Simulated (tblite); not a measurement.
# Run report: C3H6F3OSi (charge −1), geometry relaxation (part 1 of 4)

The run: geometry relaxation of C3H6F3OSi, charge −1. Method and program: GFN2-xTB geometry optimisation, gas phase (tblite 0.8.0).

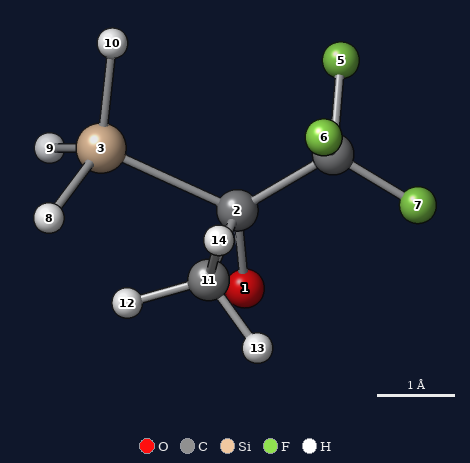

**Figure 1.** The input geometry (ball-and-stick view, seen at a tilt; atoms are numbered from 1 in the order of the input).

The input
```
{"job": {"kind": "relax", "xc": "GFN2-xTB", "basis": "xTB"}, "charge": -1, "multiplicity": 1}
O     -0.378100    -0.751600    -1.749300
C     -0.237300    -0.266400    -0.674800
Si     1.577300    -0.042900     0.087300
C     -1.457800     0.177700     0.165800
F     -1.503200    -0.561900     1.324000
F     -1.327400     1.448700     0.518300
F     -2.593800     0.019700    -0.471800
H      2.217100     1.023400    -0.746400
H      2.253100    -1.352800    -0.080900
H      1.488500     0.375900     1.517400
C      0.096100     0.977200    -1.473100
H      1.146400     0.936800    -1.826600
H     -0.582400     1.059800    -2.331000
H     -0.018200     1.889100    -0.848400
```

The first line tells a small driver script what to run in tblite; the rest is the geometry in Å.

Hardware: 1 CPU thread, shared host.

Run as:
```bash
OMP_NUM_THREADS=1 python <driver script> task.json out
```

Output
```
step      E/eV     max force
  0    -802.79707   16.606
  1    -804.93951    4.959
  2    -805.66597    3.606
  3    -806.61077    1.835
  4    -806.79868    1.578
  5    -807.12492    1.918
  6    -807.29287    1.321
  7    -807.40940    0.885
  8    -807.46472    0.469
  9    -807.49421    0.461
 10    -807.52096    0.476
 11    -807.55465    0.595
 12    -807.59323    0.634
 13    -807.62905    0.481
 14    -807.64811    0.327
 15    -807.66209    0.329
 16    -807.67458    0.301
 17    -807.68685    0.336
 18    -807.69880    0.243
 19    -807.70705    0.189
 20    -807.71290    0.180
 21    -807.71890    0.218
 22    -807.72507    0.226
 23    -807.73000    0.161
 24    -807.73274    0.105
 25    -807.73405    0.083
 26    -807.73502    0.087
 27    -807.73608    0.074
 28    -807.73716    0.085
 29    -807.73818    0.096
 30    -807.73918    0.105
 31    -807.74023    0.093
 32    -807.74140    0.081
 33    -807.74263    0.083
 34    -807.74379    0.081
 35    -807.74492    0.093
 36    -807.74623    0.109
 37    -807.74784    0.121
 38    -807.74963    0.113
 39    -807.75133    0.092
 40    -807.75267    0.083
 41    -807.75372    0.087
 42    -807.75476    0.088
 43    -807.75593    0.086
 44    -807.75720    0.104
 45    -807.75846    0.088
 46    -807.75956    0.074
 47    -807.76047    0.075
 48    -807.76128    0.063
 49    -807.76213    0.080
 50    -807.76311    0.072
 51    -807.76444    0.098
 52    -807.76651    0.112
 53    -807.76993    0.138
 54    -807.77578    0.360
 55    -807.78174    0.369
 56    -807.79886    0.894
 57    -807.81640    0.602
 58    -807.86286    0.828
 59    -807.89705    0.753
 60    -807.95860    1.325
 61    -808.05040    1.041
 62    -808.12693    0.599
 63    -808.16025    0.625
 64    -808.18314    0.538
 65    -808.16730    0.790
 66    -808.22519    0.371
 67    -808.23803    0.329
 68    -808.25316    0.246
 69    -808.26243    0.260
 70    -808.26849    0.187
 71    -808.27345    0.181
 72    -808.27687    0.124
 73    -808.27930    0.116
 74    -808.28213    0.134
 75    -808.28668    0.162
 76    -808.29519    0.269
 77    -808.30615    0.370
 78    -808.32042    0.348
 79    -808.34615    0.582
 80    -808.33921    0.577
 81    -808.38795    0.684
 82    -808.42547    0.612
 83    -808.47346    0.713
 84    -808.47086    1.149
 85    -808.55360    0.646
 86    -808.57585    0.473
 87    -808.60567    0.285
 88    -808.62303    0.285
 89    -808.63080    0.276
 90    -808.63469    0.153
 91    -808.63884    0.366
 92    -808.64296    0.258
 93    -808.64667    0.186
 94    -808.65120    0.132
 95    -808.65259    0.119
 96    -808.65419    0.086
 97    -808.65512    0.068
 98    -808.65585    0.072
 99    -808.65656    0.076
100    -808.65736    0.079
101    -808.65808    0.072
102    -808.65875    0.057
103    -808.65947    0.065
104    -808.66028    0.069
105    -808.66104    0.069
106    -808.66168    0.065
107    -808.66232    0.061
108    -808.66316    0.072
109    -808.66430    0.087
110    -808.66553    0.083
111    -808.66654    0.082
112    -808.66718    0.068
113    -808.66767    0.054
114    -808.66821    0.060
115    -808.66902    0.074
116    -808.67020    0.085
117    -808.67108    0.077
118    -808.67159    0.063
119    -808.67195    0.053
120    -808.67231    0.051
121    -808.67277    0.059
122    -808.67319    0.048
123    -808.67353    0.057
124    -808.67380    0.032
125    -808.67410    0.035
126    -808.67435    0.030
127    -808.67452    0.032
128    -808.67461    0.021
129    -808.67465    0.012
130    -808.67468    0.011
131    -808.67471    0.015
132    -808.67474    0.019
133    -808.67480    0.020
134    -808.67488    0.020
135    -808.67499    0.028
136    -808.67515    0.038
137    -808.67535    0.042
138    -808.67559    0.038
139    -808.67577    0.032
140    -808.67585    0.017
141    -808.67588    0.009
```

Trajectory as extended XYZ (Å, eV, eV/Å), 57 of the 142 frames kept, from step=0 to step=141
```
14
Properties=species:S:1:pos:R:3:forces:R:3 step=0 energy=-802.79707
O    -0.3781   -0.7516   -1.7493   -3.1800 -13.5430  -9.0690
C    -0.2373   -0.2664   -0.6748    3.3850   7.3210   5.1980
Si    1.5773   -0.0429    0.0873   -0.6760  -1.7250   1.6090
C    -1.4578    0.1777    0.1658    2.0840  -1.7820  -0.1190
F    -1.5032   -0.5619    1.3240   -0.7130   0.3020   0.4170
F    -1.3274    1.4487    0.5183   -1.0460   0.7650   1.4320
F    -2.5938    0.0197   -0.4718   -1.2340   0.0510  -0.0700
H     2.2171    1.0234   -0.7464    1.2040  -0.3450   1.4370
H     2.2531   -1.3528   -0.0809    0.0960   0.4840   0.0130
H     1.4885    0.3759    1.5174    0.2590  -0.0020  -0.4190
C     0.0961    0.9772   -1.4731    1.1360   6.1530   0.9800
H     1.1464    0.9368   -1.8266   -2.0610   0.2580  -1.0860
H    -0.5824    1.0598   -2.3310   -0.1330   0.3380   0.3590
H    -0.0182    1.8891   -0.8484    0.8770   1.7240  -0.6830
14
Properties=species:S:1:pos:R:3:forces:R:3 step=3 energy=-806.61077
O    -0.4280   -1.1071   -1.7333    0.4580   0.4210   1.4810
C    -0.1641   -0.1585   -0.8293   -0.2330  -0.9860   0.5410
Si    1.5520   -0.1269    0.1539   -0.3520   0.1970  -0.3600
C    -1.3802    0.1283    0.1480   -0.4820   0.6970   0.0400
F    -1.5336   -0.5443    1.3215    0.3890  -0.3500  -0.2740
F    -1.3979    1.4490    0.5995    0.0940  -0.4450   0.0620
F    -2.5929    0.0213   -0.4471    0.2550  -0.1670  -0.0670
H     2.2908    0.9719   -0.6285    0.2870  -0.7310   0.9650
H     2.2659   -1.3429   -0.0747    0.4020  -0.5290   0.1210
H     1.5051    0.3760    1.5117    0.0530  -0.0470   0.3240
C     0.0829    1.1708   -1.5156   -0.1180  -0.3580  -0.5610
H     1.0528    0.9776   -1.9146    0.2640   0.8850  -0.9220
H    -0.5972    1.0945   -2.3168   -1.1040   1.0060  -1.0660
H     0.0247    2.0232   -0.8640    0.0860   0.4080  -0.2840
14
Properties=species:S:1:pos:R:3:forces:R:3 step=5 energy=-807.12492
O    -0.4089   -1.1844   -1.6100    0.0680  -0.4580  -0.2650
C    -0.1559   -0.1813   -0.8590    0.0230   1.1090   1.5650
Si    1.5262   -0.1470    0.1554    0.1920  -0.2080   0.1950
C    -1.3842    0.1543    0.1475    0.0380  -0.1720   0.1090
F    -1.5160   -0.5654    1.3029    0.3600  -0.3960  -0.1380
F    -1.4150    1.4266    0.6318    0.1500   0.3810   0.0640
F    -2.5788    0.0105   -0.4470   -0.2590  -0.0560  -0.3240
H     2.3358    0.9047   -0.5234    0.2130  -0.2310   0.2980
H     2.2943   -1.3715   -0.0618   -0.0380  -0.0480   0.2400
H     1.5138    0.3703    1.5305   -0.0360  -0.2500   0.0480
C     0.0573    1.1975   -1.5752   -0.1510  -0.2840  -0.3000
H     1.0395    1.0549   -2.0094   -0.1430   0.6220  -0.5200
H    -0.6711    1.1788   -2.3753   -0.3090   0.7420  -0.1290
H     0.0434    2.0848   -0.8963   -0.1070  -0.7510  -0.8420
14
Properties=species:S:1:pos:R:3:forces:R:3 step=8 energy=-807.46472
O    -0.3715   -1.2464   -1.4773    0.1370   0.3310   0.1250
C    -0.1616   -0.1400   -0.7993    0.0940   0.3140  -0.3260
Si    1.5214   -0.1835    0.1805    0.1410   0.0430   0.1990
C    -1.3836    0.1617    0.1501    0.1510  -0.0170  -0.0730
F    -1.4665   -0.6152    1.2645    0.1470  -0.0590  -0.2090
F    -1.4216    1.4330    0.6667   -0.0560  -0.0390  -0.0110
F    -2.5754    0.0010   -0.4665    0.1220   0.1430   0.0740
H     2.4033    0.8308   -0.4075    0.2060   0.1570  -0.1670
H     2.3097   -1.4040   -0.0253   -0.2990  -0.0490   0.2260
H     1.5161    0.3369    1.5559   -0.0910  -0.3100   0.1660
C     0.0200    1.1991   -1.6593   -0.0770  -0.0610  -0.0340
H     1.0024    1.1719   -2.1425   -0.3990  -0.1830  -0.1660
H    -0.7571    1.3130   -2.4296    0.1550  -0.1040   0.3400
H     0.0446    2.0746   -0.9997   -0.2300  -0.1670  -0.1440
14
Properties=species:S:1:pos:R:3:forces:R:3 step=10 energy=-807.52096
O    -0.3558   -1.2322   -1.4563    0.1330   0.1280   0.0130
C    -0.1566   -0.1079   -0.7970    0.2290  -0.1610  -0.2460
Si    1.5318   -0.1840    0.1969   -0.0140   0.3350  -0.1440
C    -1.3736    0.1614    0.1458    0.0800   0.2410  -0.0660
F    -1.4460   -0.6293    1.2437    0.1340  -0.0530  -0.1210
F    -1.4241    1.4346    0.6707   -0.0380  -0.0830   0.0650
F    -2.5685    0.0092   -0.4670    0.1160   0.0830   0.0310
H     2.4270    0.8307   -0.4030    0.0720   0.0110  -0.0400
H     2.2903   -1.4131   -0.0028   -0.2190  -0.1640   0.1770
H     1.5095    0.3089    1.5722   -0.0580  -0.2140   0.2810
C     0.0105    1.1924   -1.6722   -0.0050  -0.0090   0.0700
H     0.9714    1.1780   -2.1751   -0.0240  -0.2630  -0.2130
H    -0.7633    1.3278   -2.4171   -0.3080  -0.2260  -0.0840
H     0.0277    2.0563   -1.0281   -0.0970   0.3760   0.2760
14
Properties=species:S:1:pos:R:3:forces:R:3 step=13 energy=-807.62905
O    -0.2979   -1.2136   -1.4113    0.1530  -0.2140  -0.3640
C    -0.1120   -0.0587   -0.8179   -0.0870  -0.1660   0.4340
Si    1.5535   -0.1434    0.2176   -0.0430  -0.0050  -0.0250
C    -1.3340    0.1889    0.1281   -0.0320  -0.0710   0.0690
F    -1.3759   -0.6678    1.1766    0.1000   0.0820   0.0280
F    -1.4362    1.4329    0.7023    0.1700   0.0670   0.1930
F    -2.5360    0.0393   -0.4695    0.0330  -0.0090  -0.2000
H     2.4987    0.8260   -0.3848   -0.0020  -0.0330   0.1140
H     2.2083   -1.4542    0.0785   -0.2160   0.1200   0.0660
H     1.4867    0.2104    1.6494   -0.0050  -0.0440  -0.0910
C    -0.0169    1.2059   -1.7050   -0.0440   0.3230  -0.1320
H     0.8948    1.1606   -2.2915    0.1000   0.0470   0.0180
H    -0.8366    1.3275   -2.4033   -0.3680  -0.2940  -0.0950
H    -0.0162    2.0790   -1.0584    0.2400   0.1960  -0.0150
14
Properties=species:S:1:pos:R:3:forces:R:3 step=15 energy=-807.66209
O    -0.2708   -1.2147   -1.4145    0.1250   0.0660  -0.1430
C    -0.1026   -0.0566   -0.8114   -0.0520   0.1870  -0.0110
Si    1.5558   -0.1303    0.2212   -0.0980  -0.1150   0.0720
C    -1.3238    0.1947    0.1259    0.0150  -0.1110   0.0170
F    -1.3512   -0.6737    1.1599   -0.0310   0.0240   0.1360
F    -1.4301    1.4332    0.7223    0.1850  -0.0670   0.0610
F    -2.5227    0.0483   -0.4803    0.0520   0.0150  -0.1040
H     2.5191    0.8230   -0.3730   -0.0120  -0.0210   0.1200
H     2.1711   -1.4598    0.1059   -0.1400   0.0990   0.0100
H     1.4798    0.1795    1.6672   -0.0010   0.0370  -0.1620
C    -0.0286    1.2245   -1.7203   -0.1030  -0.0810   0.0350
H     0.8774    1.1562   -2.3233   -0.0920   0.1530   0.1040
H    -0.8782    1.3073   -2.4033   -0.0320  -0.1750   0.1360
H    -0.0149    2.1012   -1.0657    0.1840  -0.0110  -0.2720
14
Properties=species:S:1:pos:R:3:forces:R:3 step=18 energy=-807.69880
O    -0.2249   -1.1951   -1.4407    0.0480   0.2000   0.1030
C    -0.0965   -0.0362   -0.8064    0.1280  -0.0040  -0.2070
Si    1.5433   -0.1237    0.2278   -0.0590   0.0290  -0.0590
C    -1.3104    0.1887    0.1267    0.0800   0.0170   0.0170
F    -1.3334   -0.6778    1.1612   -0.1650  -0.0700   0.0020
F    -1.3957    1.4217    0.7465    0.0770  -0.1280  -0.1070
F    -2.5007    0.0605   -0.5019    0.0520   0.0190   0.1490
H     2.5333    0.8183   -0.3476   -0.0590  -0.0580   0.1160
H     2.1130   -1.4581    0.1339    0.0120  -0.1530  -0.0670
H     1.4710    0.1558    1.6677   -0.0330   0.1550   0.0580
C    -0.0502    1.2295   -1.7271    0.0370  -0.1050   0.0420
H     0.8486    1.1667   -2.3390   -0.1090  -0.0010  -0.0550
H    -0.9249    1.2578   -2.3830    0.0870   0.0270   0.1350
H     0.0078    2.1246   -1.1072   -0.0960   0.0710  -0.1290
14
Properties=species:S:1:pos:R:3:forces:R:3 step=20 energy=-807.71290
O    -0.1949   -1.1820   -1.4357    0.0380  -0.0150  -0.0760
C    -0.0824   -0.0171   -0.8139    0.0500  -0.1000   0.1320
Si    1.5365   -0.1215    0.2333    0.0750  -0.0620   0.0290
C    -1.2949    0.1877    0.1267    0.0370  -0.0130   0.0120
F    -1.3276   -0.6902    1.1535   -0.0980  -0.0530  -0.0700
F    -1.3771    1.4097    0.7563    0.0680   0.0180  -0.0400
F    -2.4851    0.0691   -0.5032   -0.0140   0.0010   0.1060
H     2.5474    0.8072   -0.3186   -0.0260  -0.0300   0.0760
H     2.0818   -1.4713    0.1509   -0.0060  -0.0770  -0.0800
H     1.4633    0.1456    1.6783   -0.0490   0.1710   0.0270
C    -0.0623    1.2301   -1.7364    0.0740   0.1140  -0.0210
H     0.8183    1.1781   -2.3691    0.0050  -0.0940  -0.1370
H    -0.9508    1.2470   -2.3664   -0.0200   0.0250   0.0160
H     0.0083    2.1407   -1.1449   -0.1320   0.1140   0.0260
14
Properties=species:S:1:pos:R:3:forces:R:3 step=23 energy=-807.73000
O    -0.1521   -1.1694   -1.4395    0.0430  -0.0820  -0.1320
C    -0.0602   -0.0052   -0.8121   -0.0500   0.0480   0.0780
Si    1.5371   -0.1320    0.2472    0.0590  -0.0740   0.1050
C    -1.2734    0.1825    0.1279   -0.0770  -0.0280  -0.0150
F    -1.3359   -0.7126    1.1383    0.0800  -0.0240  -0.0090
F    -1.3418    1.3971    0.7640    0.0730   0.0740   0.0600
F    -2.4697    0.0798   -0.4917   -0.0870   0.0400  -0.0770
H     2.5615    0.7888   -0.2699    0.0770   0.0300  -0.0170
H     2.0452   -1.4976    0.1572    0.0000  -0.0080  -0.0210
H     1.4468    0.1631    1.6908   -0.0450   0.0930  -0.0270
C    -0.0693    1.2433   -1.7483   -0.0380   0.0220   0.0290
H     0.7815    1.1806   -2.4223   -0.0030  -0.0610  -0.0060
H    -0.9826    1.2370   -2.3427   -0.0180   0.0020  -0.0240
H    -0.0068    2.1772   -1.1882   -0.0140  -0.0310   0.0560
14
Properties=species:S:1:pos:R:3:forces:R:3 step=25 energy=-807.73405
O    -0.1440   -1.1641   -1.4555    0.0330   0.0140   0.0120
C    -0.0595   -0.0066   -0.8078   -0.0060  -0.0050  -0.0830
Si    1.5406   -0.1363    0.2525   -0.0190   0.0160  -0.0020
C    -1.2747    0.1794    0.1280   -0.0280   0.0140  -0.0150
F    -1.3387   -0.7157    1.1380    0.0500  -0.0070  -0.0090
F    -1.3288    1.3981    0.7644    0.0260  -0.0350   0.0250
F    -2.4728    0.0840   -0.4914   -0.0350   0.0570  -0.0260
H     2.5616    0.7906   -0.2680    0.0510  -0.0110  -0.0060
H     2.0401   -1.5020    0.1520    0.0210  -0.0270   0.0110
H     1.4409    0.1787    1.6891   -0.0270   0.0630   0.0100
C    -0.0688    1.2449   -1.7435   -0.0420  -0.0450   0.0120
H     0.7790    1.1712   -2.4228   -0.0340  -0.0060   0.0590
H    -0.9833    1.2290   -2.3371   -0.0100   0.0250  -0.0120
H    -0.0113    2.1817   -1.1872    0.0200  -0.0530   0.0250
14
Properties=species:S:1:pos:R:3:forces:R:3 step=28 energy=-807.73716
O    -0.1322   -1.1631   -1.4618    0.0000  -0.0020   0.0160
C    -0.0592   -0.0065   -0.8126    0.0070  -0.0410   0.0060
Si    1.5409   -0.1374    0.2561   -0.0140   0.0370  -0.0550
C    -1.2771    0.1792    0.1253    0.0600  -0.0080  -0.0130
F    -1.3318   -0.7203    1.1327   -0.0430  -0.0050  -0.0520
F    -1.3175    1.3936    0.7703   -0.0110  -0.0470  -0.0060
F    -2.4784    0.0957   -0.4940    0.0370   0.0340   0.0680
H     2.5721    0.7867   -0.2636   -0.0070  -0.0600   0.0130
H     2.0379   -1.5082    0.1536   -0.0110   0.0530   0.0400
H     1.4325    0.1954    1.6904   -0.0130   0.0280  -0.0280
C    -0.0758    1.2425   -1.7428    0.0040   0.0100  -0.0260
H     0.7706    1.1670   -2.4212    0.0060   0.0080   0.0040
H    -0.9900    1.2309   -2.3366   -0.0190   0.0190   0.0010
H    -0.0118    2.1775   -1.1852    0.0040  -0.0270   0.0320
```

Cost: the GFN2-xTB geometry optimisation behind this (14 atoms in its input) took 1.5 s of wall time on one thread of Arm Neoverse V2. The machine was shared, so the time is rough.
